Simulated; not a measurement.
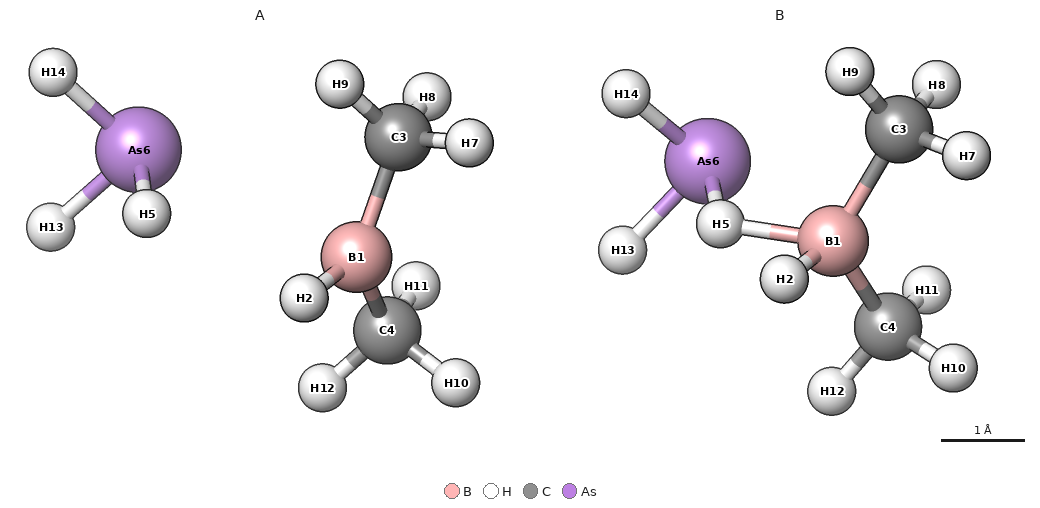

Two geometries of C2H10AsB (started from a transition state, displaced along its imaginary mode), drawn at one scale. One is the start of a relaxation, the other its converged end. A ball-and-stick model, seen at a tilt.

All numbers below come from RKS PBE0-D4/def2-TZVP. (force threshold 0.005 eV/Å; at most 200 steps)

**Which geometry has the lower energy?**

Structure A is the relaxed one. The largest moves after the best rigid fit, 0.81 Å, are those of H13 and H14. By element the largest moves are H 0.81 Å, As 0.64 Å, B 0.63 Å, C 0.27 Å. Near-neighbour distances that change, for instance: B1–H5 1.407 → 2.689 Å, B1–As6 2.354 → 3.548 Å, C4–As6 3.015 → 3.818 Å, B1–H2 1.116 → 1.205 Å. Bonds break, among them: B1–H5 (1.41 → 2.69 Å). Bond angles that change, for instance: H5–As6–H13 82.6° → 91.7°, C3–B1–C4 119.1° → 123.7°, H2–B1–C4 115.4° → 118.0°. After 22 geometry steps the energy has fallen by 12.7 kcal/mol. The largest force component goes from 3.2 to 0.0013 eV/Å.

The PBE0-D4/def2-TZVP run behind this (14 atoms in its input) took 2.2 min (wall time) on 8 threads of Intel Xeon at 2.5 GHz. The command was `dft run in.yaml --threads 8 --pin off --events-out ev --progress --plain --max-ram 19148MiB`. The host was shared, so the time is rough. The program was a development build.
